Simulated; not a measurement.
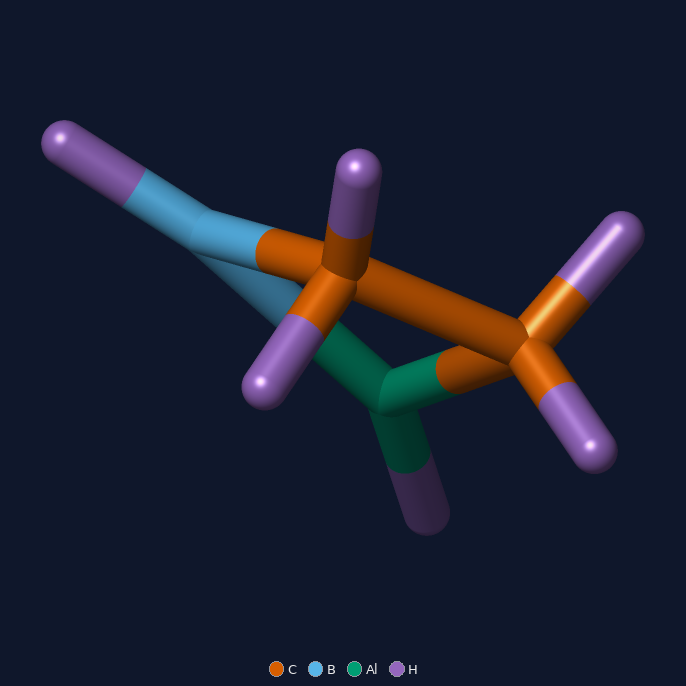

A stick model of a molecule.

The computed structure is the end point of a PBE0-D4/def2-TZVP optimisation. No frequency run is at hand to confirm it as a minimum.

> Count the atoms of each element.

C2H6AlB, 10 atoms: 2 carbon, 6 hydrogen, 1 aluminium and 1 boron.

> Give the symmetry (Schoenflies symbol).

C1.

The parts below concern this one geometry. Atoms keep their numbers from picture to picture.

## Geometry

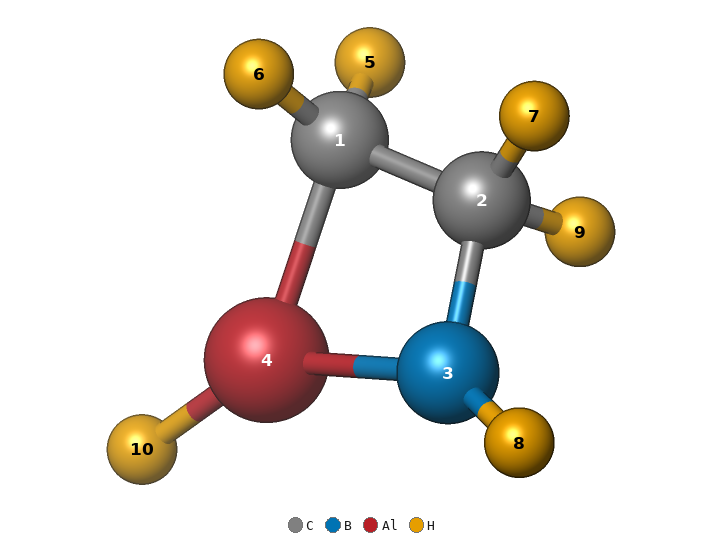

Numbered structure. No frequency run is at hand to confirm it as a minimum.

List the bonds and their lengths.

| bond | length (Å) |
| --- | --- |
| C1–C2 | 1.553 |
| C1–Al4 | 1.978 |
| C1–H5 | 1.091 |
| C1–H6 | 1.097 |
| C2–B3 | 1.565 |
| C2–H7 | 1.097 |
| C2–H9 | 1.116 |
| B3–Al4 | 2.139 |
| B3–H8 | 1.195 |
| Al4–H10 | 1.598 |

## Dipole moment

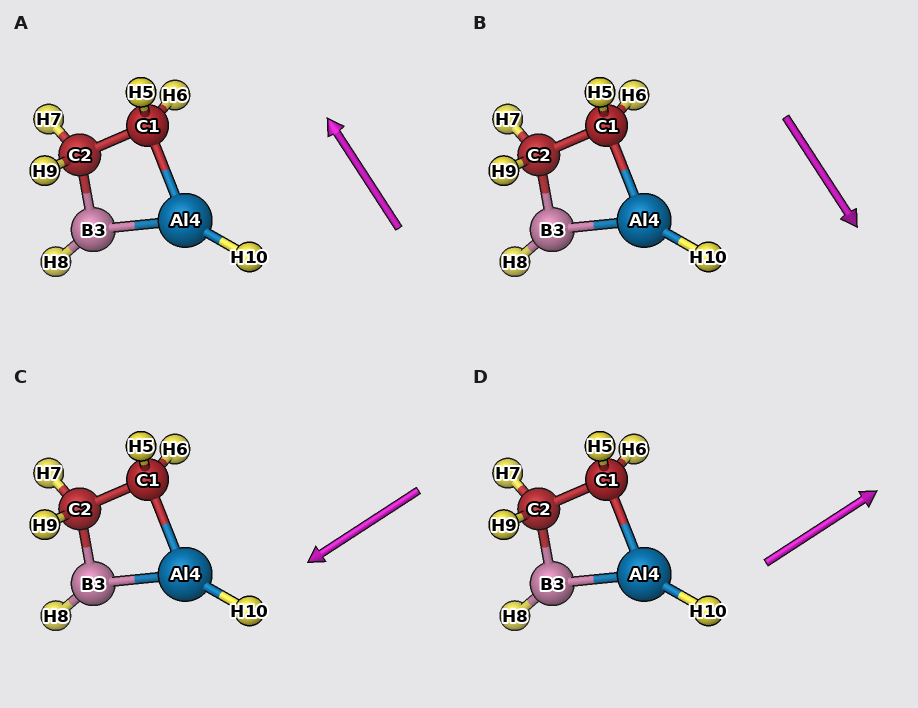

The same molecule four times, each with an arrow. No frequency run is at hand to confirm it as a minimum. Method: RKS PBE0-D4/def2-TZVP.

> Which arrow points along the dipole moment, from the negative to the positive end?

A. The dipole moment is 0.58 D; it points from the side of H10 to the side of H7 (the outermost atoms at the two ends).

## Charges

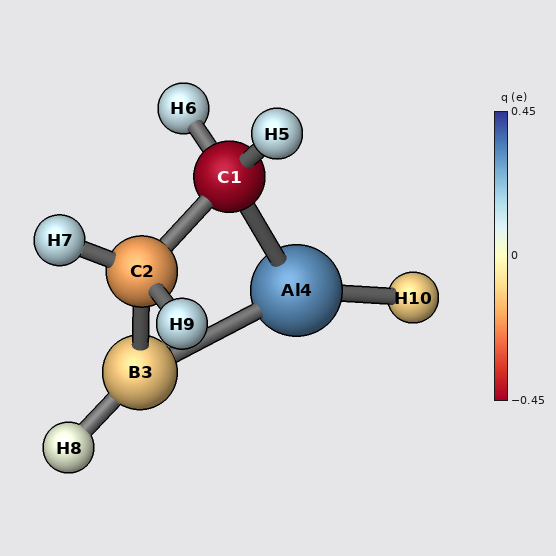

Atoms are coloured by their Mulliken charges. No frequency run is at hand to confirm it as a minimum. Properties computed with RKS PBE0-D4/def2-TZVP.

Give the Mulliken charges atom by atom.

| atom | value (e) |
| --- | --- |
| C1 | −0.44 |
| C2 | −0.19 |
| B3 | −0.12 |
| Al4 | 0.31 |
| H5 | 0.12 |
| H6 | 0.12 |
| H7 | 0.13 |
| H8 | 0.04 |
| H9 | 0.13 |
| H10 | −0.11 |

## Electronic properties

No frequency run is at hand to confirm it as a minimum. Level of theory: RKS PBE0-D4/def2-TZVPP.

> Give the dispersion correction at this level.

−14.8 kJ/mol.

> What is the HOMO–LUMO gap?

4.21 eV.

> What is the HOMO energy (Kohn–Sham orbital)?

−6.52 eV.

Mulliken values depend strongly on the basis set and can even reverse the polarity of a bond.

Wall times with 10 atoms in the input: PBE0-D4/def2-TZVPP, 2.8 s; PBE0-D4/def2-TZVP, 37 s. They ran on 2 threads of Arm Neoverse V2. Launch command: `dft run in.yaml --threads 2 --pin off --events-out ev --progress --plain --max-ram 4352MiB`. The times give a sense of scale, and aren't a controlled comparison. The hosts were shared, and the program was a development build.
